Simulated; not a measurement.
## Molecular dynamics, with input and output: C₂H₉PSi (part 1 of 3)

- system: C₂H₉PSi, SMILES CC[SiH2]P
- method: RKS r2SCAN-D4/STO-3G

It belongs to a series of runs on one base structure; here: dynamics from the start. Figures and captions count atoms from 1; the log counts them from 0 in places.

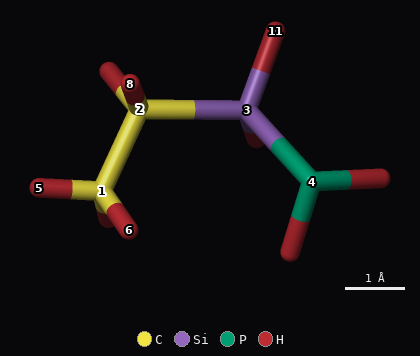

The starting structure (stick view, seen at a tilt; atoms are numbered from 1 in the order of the input). Bond lengths as drawn: C–C 1.55 Å, C–H 1.10 Å, C–Si 1.89 Å, H–P 1.41 Å, H–Si 1.45 Å and P–Si 2.22 Å.

Input file:
```yaml
crystal:
  periodic: [false, false, false]
  atoms:
    - { symbol: C, position_ang: [-1.209511, 0.164786, 1.204953] }
    - { symbol: C, position_ang: [-0.135385, -0.878893, 0.798849] }
    - { symbol: Si, position_ang: [1.114685, -0.220749, -0.451686] }
    - { symbol: P, position_ang: [0.100037, 0.378503, -2.33828] }
    - { symbol: H, position_ang: [-1.906376, -0.254187, 1.946014] }
    - { symbol: H, position_ang: [-1.798892, 0.485101, 0.333153] }
    - { symbol: H, position_ang: [-0.744447, 1.058638, 1.646263] }
    - { symbol: H, position_ang: [-0.640759, -1.765822, 0.389054] }
    - { symbol: H, position_ang: [0.395134, -1.210836, 1.703839] }
    - { symbol: H, position_ang: [1.837416, 0.87875, 0.159476] }
    - { symbol: H, position_ang: [2.076316, -1.264712, -0.739672] }
    - { symbol: H, position_ang: [1.269872, 0.988537, -2.841663] }
    - { symbol: H, position_ang: [-0.33759, 1.606084, -1.795502] }
basis:
  gaussian: { orbitals: STO-3G }
hamiltonian:
  xc: r2scan
  dispersion: d4
md:
  timestep: 0.5
  n_steps: 250
  ensemble: nve
  temperature: 1000.0
  initial_velocities: maxwell_boltzmann
  seed: 387834
scf:
  lower_state_search: "off"
```

Hardware: 1 thread of Intel Xeon (Granite Rapids), 16 GiB of memory available, shared host.

Launch command:
```bash
dft run input.yaml --threads 1 --pin off --max-ram 2048MiB --backend cpu --events-out ev --progress --plain --runs-dir out
```

The program's output:
```
Engine: dft, x86_64-unknown-linux-gnu
Functional definition: r2SCAN
  parameter k0 = 0.174
  parameter k1 = 0.065
  parameter a1 = 4.9479
  exchange = r2scan_x(k0 = k0, k1 = k1, a1 = a1)
  correlation = r2scan_c
these checks for a lower state are left out or cut short: stability, starts, cluster_reference, orbital_swaps, neighbouring_geometries, increment
507 factors; integrals over basis functions are off by at most 1.3e-5 eV
mean field evaluation 1: about -19162.6967 eV, gradient 1.5e1 eV
mean field evaluation 2: about -19162.9350 eV, gradient 1.2e1 eV
mean field evaluation 4: about -19163.4787 eV, gradient 4.6e-1 eV
mean field evaluation 8: about -19163.3957 eV, gradient 1.7e-2 eV
mean field -19163.39566747 eV, -704.2418013632 hartree, gradient 6.7e-6 eV, S^2 0.000000; 0 other end points of the search recorded, 0 dependent functions left out
the calculation of the forces begins
reference -19163.39567452 eV, -704.2418016223 hartree; 25, 25 occupied and 12, 12 virtual orbitals, 507 factors
md step     0: t =     0.00 fs  T =  1000.0 K  F+E_penalty+E_count = -19163.46806260 eV  E_kin = 1.421860 eV  conserved = -19162.04620261 eV  (12 SCF iters)
these checks for a lower state are left out or cut short: stability, starts, cluster_reference, orbital_swaps, neighbouring_geometries, increment
507 factors; integrals over basis functions are off by at most 1.3e-5 eV
mean field evaluation 16: about -19163.4610 eV, gradient 4.3e-3 eV
mean field -19163.37560104 eV, -704.2410639358 hartree, gradient 2.0e-6 eV, S^2 0.000000; 0 other end points of the search recorded, 0 dependent functions left out
the calculation of the forces begins
reference -19163.37560809 eV, -704.2410641949 hartree; 25, 25 occupied and 12, 12 virtual orbitals, 507 factors
md step     1: t =     0.50 fs  T =   986.1 K  F+E_penalty+E_count = -19163.44801601 eV  E_kin = 1.402118 eV  conserved = -19162.04589785 eV  (16 SCF iters, 3 dispersion substeps)
[... from here on the SCF iterations and repeated set-up lines of each step are left out, up to the last step ...]
md step     2: t =     1.00 fs  T =   947.6 K  F+E_penalty+E_count = -19163.39252938 eV  E_kin = 1.347382 eV  conserved = -19162.04514712 eV  (16 SCF iters, 3 dispersion substeps)
md step     3: t =     1.50 fs  T =   892.5 K  F+E_penalty+E_count = -19163.31331598 eV  E_kin = 1.269075 eV  conserved = -19162.04424112 eV  (16 SCF iters, 3 dispersion substeps)
md step     4: t =     2.00 fs  T =   830.8 K  F+E_penalty+E_count = -19163.22469046 eV  E_kin = 1.181248 eV  conserved = -19162.04344251 eV  (16 SCF iters, 3 dispersion substeps)
md step     5: t =     2.50 fs  T =   771.2 K  F+E_penalty+E_count = -19163.13942019 eV  E_kin = 1.096499 eV  conserved = -19162.04292141 eV  (16 SCF iters, 3 dispersion substeps)
md step     6: t =     3.00 fs  T =   719.6 K  F+E_penalty+E_count = -19163.06594765 eV  E_kin = 1.023202 eV  conserved = -19162.04274540 eV  (16 SCF iters, 3 dispersion substeps)
md step     7: t =     3.50 fs  T =   678.2 K  F+E_penalty+E_count = -19163.00722688 eV  E_kin = 0.964329 eV  conserved = -19162.04289812 eV  (16 SCF iters, 3 dispersion substeps)
md step     8: t =     4.00 fs  T =   645.4 K  F+E_penalty+E_count = -19162.96093666 eV  E_kin = 0.917633 eV  conserved = -19162.04330409 eV  (16 SCF iters, 3 dispersion substeps)
md step     9: t =     4.50 fs  T =   616.7 K  F+E_penalty+E_count = -19162.92072318 eV  E_kin = 0.876886 eV  conserved = -19162.04383763 eV  (16 SCF iters, 3 dispersion substeps)
md step    10: t =     5.00 fs  T =   586.5 K  F+E_penalty+E_count = -19162.87830634 eV  E_kin = 0.833987 eV  conserved = -19162.04431924 eV  (16 SCF iters, 3 dispersion substeps)
md step    11: t =     5.50 fs  T =   549.9 K  F+E_penalty+E_count = -19162.82643022 eV  E_kin = 0.781904 eV  conserved = -19162.04452582 eV  (16 SCF iters, 3 dispersion substeps)
md step    12: t =     6.00 fs  T =   505.1 K  F+E_penalty+E_count = -19162.76238074 eV  E_kin = 0.718125 eV  conserved = -19162.04425622 eV  (16 SCF iters, 3 dispersion substeps)
md step    13: t =     6.50 fs  T =   455.4 K  F+E_penalty+E_count = -19162.69094766 eV  E_kin = 0.647476 eV  conserved = -19162.04347183 eV  (16 SCF iters, 3 dispersion substeps)
md step    14: t =     7.00 fs  T =   409.5 K  F+E_penalty+E_count = -19162.62472473 eV  E_kin = 0.582295 eV  conserved = -19162.04242993 eV  (16 SCF iters, 3 dispersion substeps)
md step    15: t =     7.50 fs  T =   378.6 K  F+E_penalty+E_count = -19162.57991244 eV  E_kin = 0.538266 eV  conserved = -19162.04164685 eV  (16 SCF iters, 3 dispersion substeps)
md step    16: t =     8.00 fs  T =   370.6 K  F+E_penalty+E_count = -19162.56846375 eV  E_kin = 0.526878 eV  conserved = -19162.04158578 eV  (16 SCF iters, 3 dispersion substeps)
md step    17: t =     8.50 fs  T =   386.1 K  F+E_penalty+E_count = -19162.59122771 eV  E_kin = 0.548935 eV  conserved = -19162.04229277 eV  (16 SCF iters, 3 dispersion substeps)
md step    18: t =     9.00 fs  T =   417.7 K  F+E_penalty+E_count = -19162.63729515 eV  E_kin = 0.593941 eV  conserved = -19162.04335389 eV  (16 SCF iters, 3 dispersion substeps)
md step    19: t =     9.50 fs  T =   454.3 K  F+E_penalty+E_count = -19162.69013297 eV  E_kin = 0.645910 eV  conserved = -19162.04422267 eV  (16 SCF iters, 3 dispersion substeps)
md step    20: t =    10.00 fs  T =   486.2 K  F+E_penalty+E_count = -19162.73583408 eV  E_kin = 0.691258 eV  conserved = -19162.04457602 eV  (16 SCF iters, 3 dispersion substeps)
md step    21: t =    10.50 fs  T =   509.1 K  F+E_penalty+E_count = -19162.76824735 eV  E_kin = 0.723829 eV  conserved = -19162.04441811 eV  (16 SCF iters, 3 dispersion substeps)
md step    22: t =    11.00 fs  T =   524.1 K  F+E_penalty+E_count = -19162.78920892 eV  E_kin = 0.745242 eV  conserved = -19162.04396654 eV  (16 SCF iters, 3 dispersion substeps)
md step    23: t =    11.50 fs  T =   535.9 K  F+E_penalty+E_count = -19162.80538615 eV  E_kin = 0.761905 eV  conserved = -19162.04348151 eV  (16 SCF iters, 3 dispersion substeps)
md step    24: t =    12.00 fs  T =   549.4 K  F+E_penalty+E_count = -19162.82428448 eV  E_kin = 0.781137 eV  conserved = -19162.04314765 eV  (16 SCF iters, 3 dispersion substeps)
md step    25: t =    12.50 fs  T =   568.4 K  F+E_penalty+E_count = -19162.85127042 eV  E_kin = 0.808229 eV  conserved = -19162.04304165 eV  (16 SCF iters, 3 dispersion substeps)
md step    26: t =    13.00 fs  T =   594.3 K  F+E_penalty+E_count = -19162.88821218 eV  E_kin = 0.845051 eV  conserved = -19162.04316113 eV  (16 SCF iters, 3 dispersion substeps)
md step    27: t =    13.50 fs  T =   625.9 K  F+E_penalty+E_count = -19162.93338577 eV  E_kin = 0.889915 eV  conserved = -19162.04347037 eV  (16 SCF iters, 3 dispersion substeps)
md step    28: t =    14.00 fs  T =   659.8 K  F+E_penalty+E_count = -19162.98199757 eV  E_kin = 0.938074 eV  conserved = -19162.04392319 eV  (16 SCF iters, 3 dispersion substeps)
md step    29: t =    14.50 fs  T =   691.0 K  F+E_penalty+E_count = -19163.02697443 eV  E_kin = 0.982523 eV  conserved = -19162.04445118 eV  (16 SCF iters, 3 dispersion substeps)
md step    30: t =    15.00 fs  T =   714.0 K  F+E_penalty+E_count = -19163.06016591 eV  E_kin = 1.015232 eV  conserved = -19162.04493424 eV  (16 SCF iters, 3 dispersion substeps)
md step    31: t =    15.50 fs  T =   723.8 K  F+E_penalty+E_count = -19163.07433073 eV  E_kin = 1.029137 eV  conserved = -19162.04519381 eV  (16 SCF iters, 3 dispersion substeps)
md step    32: t =    16.00 fs  T =   718.0 K  F+E_penalty+E_count = -19163.06591715 eV  E_kin = 1.020868 eV  conserved = -19162.04504943 eV  (16 SCF iters, 3 dispersion substeps)
md step    33: t =    16.50 fs  T =   698.5 K  F+E_penalty+E_count = -19163.03767111 eV  E_kin = 0.993216 eV  conserved = -19162.04445550 eV  (16 SCF iters, 3 dispersion substeps)
md step    34: t =    17.00 fs  T =   672.0 K  F+E_penalty+E_count = -19162.99906411 eV  E_kin = 0.955434 eV  conserved = -19162.04363040 eV  (16 SCF iters, 3 dispersion substeps)
md step    35: t =    17.50 fs  T =   646.9 K  F+E_penalty+E_count = -19162.96278981 eV  E_kin = 0.919775 eV  conserved = -19162.04301438 eV  (16 SCF iters, 3 dispersion substeps)
md step    36: t =    18.00 fs  T =   629.6 K  F+E_penalty+E_count = -19162.93813494 eV  E_kin = 0.895147 eV  conserved = -19162.04298773 eV  (16 SCF iters, 3 dispersion substeps)
md step    37: t =    18.50 fs  T =   620.2 K  F+E_penalty+E_count = -19162.92542465 eV  E_kin = 0.881874 eV  conserved = -19162.04355087 eV  (16 SCF iters, 3 dispersion substeps)
md step    38: t =    19.00 fs  T =   613.1 K  F+E_penalty+E_count = -19162.91603879 eV  E_kin = 0.871724 eV  conserved = -19162.04431529 eV  (16 SCF iters, 3 dispersion substeps)
md step    39: t =    19.50 fs  T =   600.1 K  F+E_penalty+E_count = -19162.89813929 eV  E_kin = 0.853327 eV  conserved = -19162.04481241 eV  (16 SCF iters, 3 dispersion substeps)
md step    40: t =    20.00 fs  T =   575.9 K  F+E_penalty+E_count = -19162.86371278 eV  E_kin = 0.818910 eV  conserved = -19162.04480253 eV  (16 SCF iters, 3 dispersion substeps)
md step    41: t =    20.50 fs  T =   540.2 K  F+E_penalty+E_count = -19162.81238521 eV  E_kin = 0.768041 eV  conserved = -19162.04434373 eV  (16 SCF iters, 3 dispersion substeps)
md step    42: t =    21.00 fs  T =   497.3 K  F+E_penalty+E_count = -19162.75078582 eV  E_kin = 0.707118 eV  conserved = -19162.04366828 eV  (16 SCF iters, 3 dispersion substeps)
md step    43: t =    21.50 fs  T =   454.4 K  F+E_penalty+E_count = -19162.68913622 eV  E_kin = 0.646114 eV  conserved = -19162.04302194 eV  (16 SCF iters, 3 dispersion substeps)
md step    44: t =    22.00 fs  T =   418.4 K  F+E_penalty+E_count = -19162.63744457 eV  E_kin = 0.594874 eV  conserved = -19162.04257013 eV  (16 SCF iters, 3 dispersion substeps)
md step    45: t =    22.50 fs  T =   394.2 K  F+E_penalty+E_count = -19162.60283582 eV  E_kin = 0.560458 eV  conserved = -19162.04237781 eV  (16 SCF iters, 3 dispersion substeps)
md step    46: t =    23.00 fs  T =   384.0 K  F+E_penalty+E_count = -19162.58838912 eV  E_kin = 0.545946 eV  conserved = -19162.04244320 eV  (16 SCF iters, 3 dispersion substeps)
md step    47: t =    23.50 fs  T =   387.1 K  F+E_penalty+E_count = -19162.59308381 eV  E_kin = 0.550354 eV  conserved = -19162.04273026 eV  (16 SCF iters, 3 dispersion substeps)
md step    48: t =    24.00 fs  T =   400.3 K  F+E_penalty+E_count = -19162.61238272 eV  E_kin = 0.569207 eV  conserved = -19162.04317579 eV  (16 SCF iters, 3 dispersion substeps)
md step    49: t =    24.50 fs  T =   418.9 K  F+E_penalty+E_count = -19162.63931359 eV  E_kin = 0.595638 eV  conserved = -19162.04367541 eV  (16 SCF iters, 3 dispersion substeps)
md step    50: t =    25.00 fs  T =   437.6 K  F+E_penalty+E_count = -19162.66621021 eV  E_kin = 0.622136 eV  conserved = -19162.04407399 eV  (16 SCF iters, 3 dispersion substeps)
md step    51: t =    25.50 fs  T =   452.2 K  F+E_penalty+E_count = -19162.68716703 eV  E_kin = 0.642968 eV  conserved = -19162.04419904 eV  (16 SCF iters, 3 dispersion substeps)
md step    52: t =    26.00 fs  T =   461.8 K  F+E_penalty+E_count = -19162.70061983 eV  E_kin = 0.656666 eV  conserved = -19162.04395391 eV  (16 SCF iters, 3 dispersion substeps)
md step    53: t =    26.50 fs  T =   469.2 K  F+E_penalty+E_count = -19162.71062392 eV  E_kin = 0.667188 eV  conserved = -19162.04343631 eV  (16 SCF iters, 3 dispersion substeps)
md step    54: t =    27.00 fs  T =   479.8 K  F+E_penalty+E_count = -19162.72518648 eV  E_kin = 0.682230 eV  conserved = -19162.04295619 eV  (16 SCF iters, 3 dispersion substeps)
md step    55: t =    27.50 fs  T =   498.4 K  F+E_penalty+E_count = -19162.75152139 eV  E_kin = 0.708650 eV  conserved = -19162.04287128 eV  (16 SCF iters, 3 dispersion substeps)
md step    56: t =    28.00 fs  T =   525.7 K  F+E_penalty+E_count = -19162.79081376 eV  E_kin = 0.747510 eV  conserved = -19162.04330424 eV  (16 SCF iters, 3 dispersion substeps)
md step    57: t =    28.50 fs  T =   557.3 K  F+E_penalty+E_count = -19162.83647489 eV  E_kin = 0.792446 eV  conserved = -19162.04402881 eV  (16 SCF iters, 3 dispersion substeps)
md step    58: t =    29.00 fs  T =   585.7 K  F+E_penalty+E_count = -19162.87746879 eV  E_kin = 0.832817 eV  conserved = -19162.04465163 eV  (16 SCF iters, 3 dispersion substeps)
md step    59: t =    29.50 fs  T =   604.3 K  F+E_penalty+E_count = -19162.90413295 eV  E_kin = 0.859233 eV  conserved = -19162.04489975 eV  (16 SCF iters, 3 dispersion substeps)
md step    60: t =    30.00 fs  T =   610.2 K  F+E_penalty+E_count = -19162.91235841 eV  E_kin = 0.867607 eV  conserved = -19162.04475094 eV  (16 SCF iters, 3 dispersion substeps)
md step    61: t =    30.50 fs  T =   604.7 K  F+E_penalty+E_count = -19162.90411086 eV  E_kin = 0.859748 eV  conserved = -19162.04436287 eV  (16 SCF iters, 3 dispersion substeps)
md step    62: t =    31.00 fs  T =   591.7 K  F+E_penalty+E_count = -19162.88518965 eV  E_kin = 0.841263 eV  conserved = -19162.04392676 eV  (16 SCF iters, 3 dispersion substeps)
md step    63: t =    31.50 fs  T =   575.8 K  F+E_penalty+E_count = -19162.86233678 eV  E_kin = 0.818769 eV  conserved = -19162.04356748 eV  (16 SCF iters, 3 dispersion substeps)
md step    64: t =    32.00 fs  T =   561.2 K  F+E_penalty+E_count = -19162.84123268 eV  E_kin = 0.797905 eV  conserved = -19162.04332759 eV  (16 SCF iters, 3 dispersion substeps)
md step    65: t =    32.50 fs  T =   550.3 K  F+E_penalty+E_count = -19162.82570752 eV  E_kin = 0.782502 eV  conserved = -19162.04320591 eV  (16 SCF iters, 3 dispersion substeps)
md step    66: t =    33.00 fs  T =   544.7 K  F+E_penalty+E_count = -19162.81765544 eV  E_kin = 0.774454 eV  conserved = -19162.04320098 eV  (16 SCF iters, 3 dispersion substeps)
md step    67: t =    33.50 fs  T =   544.2 K  F+E_penalty+E_count = -19162.81704528 eV  E_kin = 0.773725 eV  conserved = -19162.04332009 eV  (16 SCF iters, 3 dispersion substeps)
md step    68: t =    34.00 fs  T =   547.4 K  F+E_penalty+E_count = -19162.82187776 eV  E_kin = 0.778322 eV  conserved = -19162.04355594 eV  (16 SCF iters, 3 dispersion substeps)
md step    69: t =    34.50 fs  T =   551.8 K  F+E_penalty+E_count = -19162.82841834 eV  E_kin = 0.784567 eV  conserved = -19162.04385149 eV  (16 SCF iters, 3 dispersion substeps)
md step    70: t =    35.00 fs  T =   554.3 K  F+E_penalty+E_count = -19162.83217675 eV  E_kin = 0.788088 eV  conserved = -19162.04408868 eV  (16 SCF iters, 3 dispersion substeps)
md step    71: t =    35.50 fs  T =   552.5 K  F+E_penalty+E_count = -19162.82973330 eV  E_kin = 0.785600 eV  conserved = -19162.04413315 eV  (16 SCF iters, 3 dispersion substeps)
md step    72: t =    36.00 fs  T =   546.3 K  F+E_penalty+E_count = -19162.82072032 eV  E_kin = 0.776795 eV  conserved = -19162.04392482 eV  (16 SCF iters, 3 dispersion substeps)
md step    73: t =    36.50 fs  T =   538.0 K  F+E_penalty+E_count = -19162.80857209 eV  E_kin = 0.765006 eV  conserved = -19162.04356560 eV  (16 SCF iters, 3 dispersion substeps)
md step    74: t =    37.00 fs  T =   531.4 K  F+E_penalty+E_count = -19162.79885929 eV  E_kin = 0.755562 eV  conserved = -19162.04329748 eV  (16 SCF iters, 3 dispersion substeps)
md step    75: t =    37.50 fs  T =   529.1 K  F+E_penalty+E_count = -19162.79569252 eV  E_kin = 0.752369 eV  conserved = -19162.04332385 eV  (16 SCF iters, 3 dispersion substeps)
md step    76: t =    38.00 fs  T =   531.1 K  F+E_penalty+E_count = -19162.79877508 eV  E_kin = 0.755150 eV  conserved = -19162.04362549 eV  (16 SCF iters, 3 dispersion substeps)
md step    77: t =    38.50 fs  T =   534.3 K  F+E_penalty+E_count = -19162.80370395 eV  E_kin = 0.759735 eV  conserved = -19162.04396884 eV  (16 SCF iters, 3 dispersion substeps)
md step    78: t =    39.00 fs  T =   535.4 K  F+E_penalty+E_count = -19162.80536889 eV  E_kin = 0.761258 eV  conserved = -19162.04411128 eV  (16 SCF iters, 3 dispersion substeps)
md step    79: t =    39.50 fs  T =   532.8 K  F+E_penalty+E_count = -19162.80154125 eV  E_kin = 0.757555 eV  conserved = -19162.04398611 eV  (16 SCF iters, 3 dispersion substeps)
md step    80: t =    40.00 fs  T =   527.7 K  F+E_penalty+E_count = -19162.79395948 eV  E_kin = 0.750250 eV  conserved = -19162.04370954 eV  (16 SCF iters, 3 dispersion substeps)
md step    81: t =    40.50 fs  T =   522.7 K  F+E_penalty+E_count = -19162.78670918 eV  E_kin = 0.743253 eV  conserved = -19162.04345611 eV  (16 SCF iters, 3 dispersion substeps)
md step    82: t =    41.00 fs  T =   520.7 K  F+E_penalty+E_count = -19162.78366629 eV  E_kin = 0.740335 eV  conserved = -19162.04333086 eV  (16 SCF iters, 3 dispersion substeps)
md step    83: t =    41.50 fs  T =   522.9 K  F+E_penalty+E_count = -19162.78687410 eV  E_kin = 0.743542 eV  conserved = -19162.04333167 eV  (16 SCF iters, 3 dispersion substeps)
md step    84: t =    42.00 fs  T =   529.6 K  F+E_penalty+E_count = -19162.79647689 eV  E_kin = 0.753081 eV  conserved = -19162.04339600 eV  (16 SCF iters, 3 dispersion substeps)
md step    85: t =    42.50 fs  T =   540.2 K  F+E_penalty+E_count = -19162.81157038 eV  E_kin = 0.768097 eV  conserved = -19162.04347340 eV  (16 SCF iters, 3 dispersion substeps)
md step    86: t =    43.00 fs  T =   553.8 K  F+E_penalty+E_count = -19162.83093377 eV  E_kin = 0.787373 eV  conserved = -19162.04356089 eV  (16 SCF iters, 3 dispersion substeps)
md step    87: t =    43.50 fs  T =   569.3 K  F+E_penalty+E_count = -19162.85310574 eV  E_kin = 0.809419 eV  conserved = -19162.04368700 eV  (16 SCF iters, 3 dispersion substeps)
md step    88: t =    44.00 fs  T =   585.3 K  F+E_penalty+E_count = -19162.87601460 eV  E_kin = 0.832146 eV  conserved = -19162.04386865 eV  (16 SCF iters, 3 dispersion substeps)
md step    89: t =    44.50 fs  T =   599.7 K  F+E_penalty+E_count = -19162.89679711 eV  E_kin = 0.852726 eV  conserved = -19162.04407149 eV  (16 SCF iters, 3 dispersion substeps)
md step    90: t =    45.00 fs  T =   610.6 K  F+E_penalty+E_count = -19162.91235206 eV  E_kin = 0.868141 eV  conserved = -19162.04421122 eV  (16 SCF iters, 3 dispersion substeps)
md step    91: t =    45.50 fs  T =   616.4 K  F+E_penalty+E_count = -19162.92060204 eV  E_kin = 0.876400 eV  conserved = -19162.04420170 eV  (16 SCF iters, 3 dispersion substeps)
md step    92: t =    46.00 fs  T =   617.3 K  F+E_penalty+E_count = -19162.92171675 eV  E_kin = 0.877681 eV  conserved = -19162.04403620 eV  (16 SCF iters, 3 dispersion substeps)
md step    93: t =    46.50 fs  T =   614.9 K  F+E_penalty+E_count = -19162.91812416 eV  E_kin = 0.874288 eV  conserved = -19162.04383588 eV  (16 SCF iters, 3 dispersion substeps)
md step    94: t =    47.00 fs  T =   611.1 K  F+E_penalty+E_count = -19162.91269447 eV  E_kin = 0.868912 eV  conserved = -19162.04378256 eV  (16 SCF iters, 3 dispersion substeps)
md step    95: t =    47.50 fs  T =   606.4 K  F+E_penalty+E_count = -19162.90612615 eV  E_kin = 0.862168 eV  conserved = -19162.04395802 eV  (16 SCF iters, 3 dispersion substeps)
md step    96: t =    48.00 fs  T =   598.9 K  F+E_penalty+E_count = -19162.89584541 eV  E_kin = 0.851606 eV  conserved = -19162.04423924 eV  (16 SCF iters, 3 dispersion substeps)
md step    97: t =    48.50 fs  T =   586.2 K  F+E_penalty+E_count = -19162.87783233 eV  E_kin = 0.833443 eV  conserved = -19162.04438907 eV  (16 SCF iters, 3 dispersion substeps)
```

Time and hardware: the r2SCAN-D4/STO-3G dynamics run behind this (13 atoms in its input) took 5.6 min on one thread of Intel Xeon 6975P-C (Granite Rapids). The machine was shared, and the program was a development build.
